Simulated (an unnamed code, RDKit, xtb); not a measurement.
**C6H5N: which of the isomers drawn lies lowest?**

Which of a sample of isomers of C6H5N is the most stable in the gas at 298.15 K, and what are its properties? The sample is small against all isomers, and the most stable one of this formula need not be in it.

Plan: many cheap relaxations first (GFN2-xTB), then density-functional screening, relaxation at PBE-D3(BJ)/def2-SVP, vibrations (at GFN2-xTB) and a final energy. The numbers are computed, not measured.

## (1) Candidates

Isomers were taken from a list of plausible structures; this is a sample, not all of them. That gives 3 candidates.

| label | SMILES | spin |
| --- | --- | --- |
| c220 | C#C[C@@H](C#N)C=C | singlet |
| c502 | C=CC#CCC#N | singlet |
| c844 | C=CCC#CC#N | singlet |

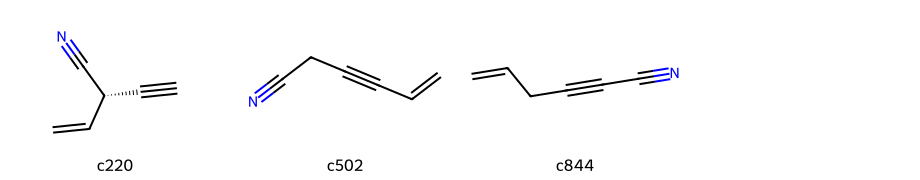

Structural formulas of the candidates.

Candidates are built by distance geometry, with a force field where one applies, in up to four conformers (letters a to d).

## (2) Cheap relaxation of all starts

All 5 starts are relaxed the same way. One of them, c844a (taken from a list of positional isomers, embedded by distance geometry and MMFF94), in full:

Contents of start.xyz:

```xyz
12
c844a
C     -0.856599    -0.145451     1.164891
C     -0.595045     0.161032    -0.058691
C      0.024840    -0.760912    -1.093342
C      1.310156    -0.250972    -1.586985
C      2.350622     0.157814    -1.930148
C      3.722157     0.746851    -2.405944
N      4.746593     1.101473    -2.760908
H     -0.610332    -1.116965     1.562385
H     -1.296824     0.560208     1.848573
H     -0.873272     1.200370    -0.465642
H     -0.626766    -0.884361    -1.927713
H      0.108787    -1.781524    -0.644686
```

Launch:

```
$ xtb start.xyz --gfn 2 --opt
```

Standard output, shortened:

```text
* xtb version 6.7.1
[...]
          :  # basis functions                  33          :
[...]
          :  # electrons                        34          :
[...]
          :  Hamiltonian                  GFN2-xTB          :
[...]
          :  net charge                          0          :
          :  unpaired electrons                  0          :
[...]
   *** convergence criteria satisfied after 11 iterations ***
[...]
   *** GEOMETRY OPTIMIZATION CONVERGED AFTER 11 ITERATIONS ***
[...]
   *** convergence criteria satisfied after 3 iterations ***
[...]
         ::                     SUMMARY                     ::
         :::::::::::::::::::::::::::::::::::::::::::::::::::::
         :: total energy             -18.175072265729 Eh    ::
         :: gradient norm              0.000975186184 Eh/a0 ::
         :: HOMO-LUMO gap              4.438812271659 eV    ::
         ::.................................................::
         :: SCC energy               -18.600763067407 Eh    ::
         :: -> isotropic ES            0.009742290206 Eh    ::
         :: -> anisotropic ES          0.002816661426 Eh    ::
         :: -> anisotropic XC          0.029841299973 Eh    ::
         :: -> dispersion             -0.006818209974 Eh    ::
         :: repulsion energy           0.425690801677 Eh    ::
         :: add. restraining           0.000000000000 Eh    ::
         :: total charge               0.000000000000 e     ::
         :::::::::::::::::::::::::::::::::::::::::::::::::::::
[...]
        17        2.0000           -0.4216269             -11.4731 (HOMO)
        18                         -0.2585035              -7.0342 (LUMO)
[...]
     #   Z          covCN         q      C6AA      α(0)
     1   6          2.837    -0.089    30.226     9.010
     2   6          2.896    -0.020    28.510     8.755
     3   6          3.809    -0.040    21.275     6.566
     4   6          1.975     0.004    30.960     8.986
     5   6          1.963    -0.034    31.989     9.134
     6   6          1.892     0.136    27.785     8.513
     7   7          0.911    -0.229    26.019     7.377
     8   1          0.926     0.043     2.404     2.424
     9   1          0.926     0.045     2.388     2.416
    10   1          0.925     0.040     2.445     2.445
    11   1          0.924     0.073     2.056     2.242
    12   1          0.924     0.071     2.071     2.250
[...]
     #   Z sym  total        # sym  WBO       # sym  WBO       # sym  WBO
 ---------------------------------------------------------------------------
     1   6      3.989 --     2      1.985     9      0.975     8      0.974
     2   6      3.983 --     1      1.985     3      0.990    10      0.967
     3   6      3.996 --     4      1.063     2      0.990    12      0.943
                            11      0.932
     4   6      3.974 --     5      2.637     3      1.063     7      0.214
     5   6      3.981 --     4      2.637     6      1.196
     6   6      3.955 --     7      2.728     5      1.196
     7   7      2.989 --     6      2.728     4      0.214
     8   1      0.998 --     1      0.974
     9   1      0.997 --     1      0.975
    10   1      0.998 --     2      0.967
    11   1      0.988 --     3      0.932
    12   1      0.989 --     3      0.943
[...]
molecular dipole:
                 x           y           z       tot (Debye)
 q only:       -1.330      -0.553       0.457
   full:       -1.761      -0.735       0.592       5.078
molecular quadrupole (traceless):
[...]
          | TOTAL ENERGY              -18.175072265729 Eh   |
          | GRADIENT NORM               0.000975186184 Eh/α |
          | HOMO-LUMO GAP               4.438812271659 eV   |
           -------------------------------------------------
[...]
```

## (3) The minima found

5 of the 5 relaxations converged. 5 distinct structures remain:

| label | start | SMILES after | spin | energy (kcal/mol) |
| --- | --- | --- | --- | --- |
| c502a | drawn | C=CC#CCC#N | singlet | 0.0 |
| c844a | drawn | C=CCC#CC#N | singlet | 1.3 |
| c844b | drawn | C=CCC#CC#N | singlet | 1.5 |
| c220a | drawn | C#C[C@@H](C#N)C=C | singlet | 8.7 |
| c220b | drawn | C#C[C@@H](C#N)C=C | singlet | 9.1 |

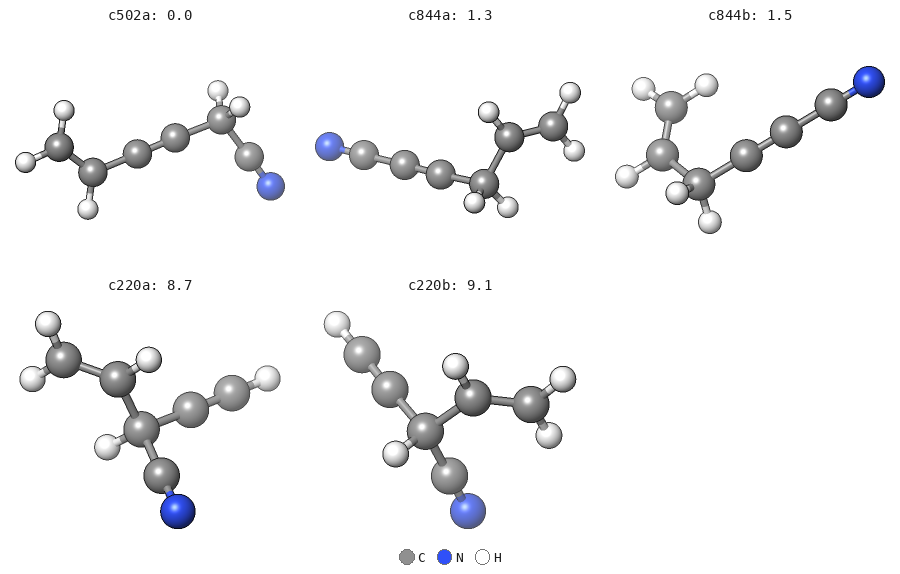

The 5 lowest minima that did not fall apart, with their GFN2-xTB energies in kcal/mol.

## (4) Single points on the low minima

A choice of the minima (the low ones first, few conformers of a pattern, up to a cap) and the lowest that fell apart get a single point at r2SCAN-D4/def2-SVP on the tight-binding geometry, and one at HF/STO-3G for comparison. Some singlets are also tried as triplets at the same geometry (label ending in t). The first, c502a:

Contents of input.yaml:

```yaml
basis:
  gaussian:
    orbitals: def2-SVP
crystal:
  periodic: [false, false, false]
  atoms:
    - {symbol: C, position_ang: [-1.014952, -2.250587, 0.267619]}
    - {symbol: C, position_ang: [0.102145, -1.558517, 0.457872]}
    - {symbol: C, position_ang: [0.497084, -0.477955, -0.357615]}
    - {symbol: C, position_ang: [0.821121, 0.446268, -1.055781]}
    - {symbol: C, position_ang: [1.249806, 1.564794, -1.877722]}
    - {symbol: C, position_ang: [2.507687, 2.081312, -1.386017]}
    - {symbol: N, position_ang: [3.500763, 2.478718, -0.985599]}
    - {symbol: H, position_ang: [-1.286046, -3.070016, 0.910635]}
    - {symbol: H, position_ang: [-1.692342, -2.018830, -0.537806]}
    - {symbol: H, position_ang: [0.781162, -1.793848, 1.268248]}
    - {symbol: H, position_ang: [1.379683, 1.241499, -2.916981]}
    - {symbol: H, position_ang: [0.500826, 2.364539, -1.846279]}
scf:
  lower_state_search: "off"
output:
  orbitals: {seedname: orbitals}
hamiltonian:
  xc: r2scan
  dispersion: d4
```

Launch:

```
$ dft run input.yaml --threads 2 --pin off --max-ram 5220MiB --events-out events.jsonl --progress --plain --runs-dir runs
```

Standard output, shortened:

```text
Warning: RAYON_NUM_THREADS=2 ignored (pool sized by the plan → 2); use --threads N
Functional definition: r2SCAN
  name "r2SCAN"
[...]
1410 factors; their error is unknown
[...]
mean field -7779.57273857 eV, -285.8940249588 hartree, gradient 9.0e-6 eV, S^2 0.000000; 0 other end points of the search recorded, 0 dependent functions left out
reference -7779.57274827 eV, -285.8940253151 hartree; 24, 24 occupied and 99, 99 virtual orbitals, 1410 factors
Total energy: -7779.63563609 eV, -285.8963363998 hartree
Checks for a lower state left out: stability, starts, cluster_reference, orbital_swaps, neighbouring_geometries, increment
```

It took 2.2 s on 2 threads of Arm Neoverse V1, shared host; peak memory 0.14 GiB.

Relative energies in kcal/mol, each column from its lowest structure that stays in one piece:

| label | SMILES | spin | GFN2-xTB | HF/STO-3G | r2SCAN-D4/def2-SVP |
| --- | --- | --- | --- | --- | --- |
| c844b | C=CCC#CC#N | singlet | 1.5 | 0.3 | 0.0 |
| c844a | C=CCC#CC#N | singlet | 1.3 | 0.0 | 0.8 |
| c502a | C=CC#CCC#N | singlet | 0.0 | 0.9 | 3.2 |
| c220b | C#C[C@@H](C#N)C=C | singlet | 9.1 | 11.3 | 14.3 |
| c220a | C#C[C@@H](C#N)C=C | singlet | 8.7 | 11.1 | 14.9 |
| c502at | C=CC#CCC#N | triplet | – | – | 79.5 |
| c844bt | C=CCC#CC#N | triplet | – | – | 99.5 |

## (5) Refinement at PBE-D3(BJ)/def2-SVP

3 candidates are relaxed at PBE-D3(BJ)/def2-SVP (chosen among the lowest in one piece, one conformer a pattern). The first, c844b:

Contents of input.yaml:

```yaml
basis:
  gaussian: {orbitals: def2-SVP}
crystal:
  periodic: [false, false, false]
  atoms:
    - {symbol: C, position_ang: [0.479823, -1.400268, 2.125026]}
    - {symbol: C, position_ang: [0.937101, -1.900093, 0.993987]}
    - {symbol: C, position_ang: [1.229301, -1.112767, -0.256358]}
    - {symbol: C, position_ang: [0.962969, 0.296602, -0.135713]}
    - {symbol: C, position_ang: [0.735121, 1.478695, -0.035543]}
    - {symbol: C, position_ang: [0.488289, 2.812425, 0.078185]}
    - {symbol: N, position_ang: [0.278997, 3.938330, 0.177009]}
    - {symbol: H, position_ang: [0.273190, -0.349505, 2.243000]}
    - {symbol: H, position_ang: [0.292673, -2.024160, 2.981593]}
    - {symbol: H, position_ang: [1.137796, -2.958904, 0.896671]}
    - {symbol: H, position_ang: [2.283526, -1.250013, -0.526477]}
    - {symbol: H, position_ang: [0.627698, -1.515196, -1.080533]}
hamiltonian: {xc: pbe, dispersion: d3bj}
scf: {lower_state_search: "off"}
relax: {f_tol: 0.006}
```

Launch:

```
$ dft run input.yaml --threads 2 --pin off --max-ram 5220MiB --events-out events.jsonl --progress --plain --runs-dir runs
```

Standard output, shortened:

```text
Warning: RAYON_NUM_THREADS=2 ignored (pool sized by the plan → 2); use --threads N
[...]
Functional definition: PBE
  name "PBE"
[...]
1410 factors; their error is unknown
[...]
mean field -7774.63565073 eV, -285.7125903269 hartree, gradient 4.6e-6 eV, S^2 0.000000; 0 other end points of the search recorded, 0 dependent functions left out
[...]
reference -7774.63568404 eV, -285.7125915511 hartree; 24, 24 occupied and 99, 99 virtual orbitals, 1410 factors
relax step   1: F+E_penalty+E_count = -7774.90385276 eV  Δ(F+E_penalty+E_count) = +0.000e0 eV  max|allowed force component| = 3.523e0 eV/Å  Δτ_max = 0.0000 Å  (21 SCF iters, accepted)
[...]
relax step   7: F+E_penalty+E_count = -7775.05614529 eV  Δ(F+E_penalty+E_count) = -1.521e-5 eV  max|allowed force component| = 1.022e-2 eV/Å  Δτ_max = 0.0010 Å  (14 SCF iters, accepted)
[...]
Atom 3 at     0.964072     0.316947    -0.147769 Å, force    -0.001852     0.001443    -0.003356 eV/Å
Atom 4 at     0.738266     1.522414    -0.051691 Å, force     0.001596    -0.000514     0.004365 eV/Å
Atom 5 at     0.490301     2.868512     0.047071 Å, force    -0.001201     0.004976    -0.000915 eV/Å
Atom 6 at     0.277093     4.025596     0.132421 Å, force     0.000663    -0.004232    -0.000491 eV/Å
Atom 7 at     0.256064    -0.366982     2.300510 Å, force    -0.001772     0.002648    -0.000282 eV/Å
Atom 8 at     0.293703    -2.106306     3.018796 Å, force    -0.001411    -0.001007     0.002066 eV/Å
Atom 9 at     1.146337    -2.997864     0.892036 Å, force     0.000344    -0.001977    -0.001117 eV/Å
Atom 10 at     2.289737    -1.257746    -0.546690 Å, force     0.003108    -0.001256    -0.001873 eV/Å
Atom 11 at     0.635057    -1.522025    -1.099446 Å, force    -0.000854    -0.001952    -0.003258 eV/Å
Dipole moment:     0.186389    -1.009990    -0.074236 e Å
Checks for a lower state left out: stability, starts, cluster_reference, orbital_swaps, neighbouring_geometries, increment
```

It took 13 s on 2 threads of Arm Neoverse V1, shared host; peak memory 0.14 GiB.

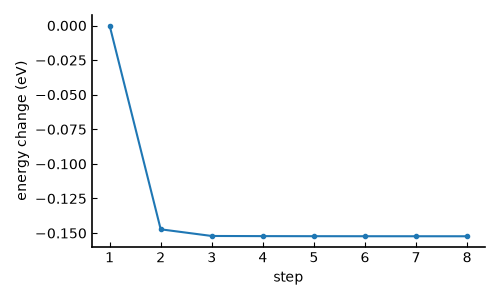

Energy along the run, all evaluated steps.

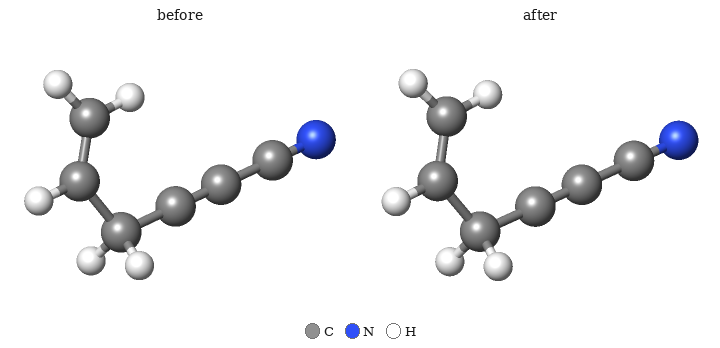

Before and after, at one scale.

After the run. Bond lengths: C1–C2 1.341 Å, C2–C3 1.516 Å, C3–C4 1.454 Å, C4–C5 1.230 Å, C5–C6 1.372 Å, C6–N7 1.180 Å, C1–H8 1.102 Å, C1–H9 1.100 Å, C2–H10 1.104 Å, C3–H11 1.115 Å, C3–H12 1.115 Å. Some angles: C1–C2–C3 126.0°, C2–C3–C4 115.7°, C3–C4–C5 179.4°, C4–C5–C6 179.6°, C5–C6–N7 180.0°, C1–C2–H10 120.1°, C3–C2–H10 113.9°, C2–C1–H8 121.7°, C2–C1–H9 120.9°, C2–C3–H11 109.3°.

## (6) After refinement

| label | spin | r2SCAN-D4/def2-SVP (kcal/mol) | PBE-D3(BJ)/def2-SVP, relaxed (kcal/mol) | time |
| --- | --- | --- | --- | --- |
| c844b | singlet | 0.0 | 0.0 | 13 s |
| c502a | singlet | 3.2 | 3.0 | 11 s |
| c220b | singlet | 14.3 | 14.4 | 18 s |

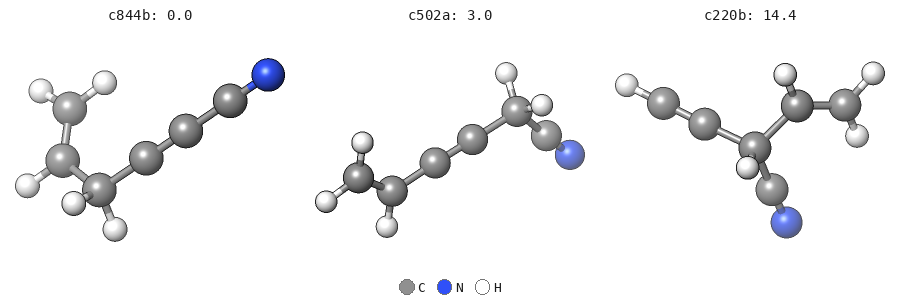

The relaxed structures, with energies at PBE-D3(BJ)/def2-SVP in kcal/mol.

[end of part 1 of 2]
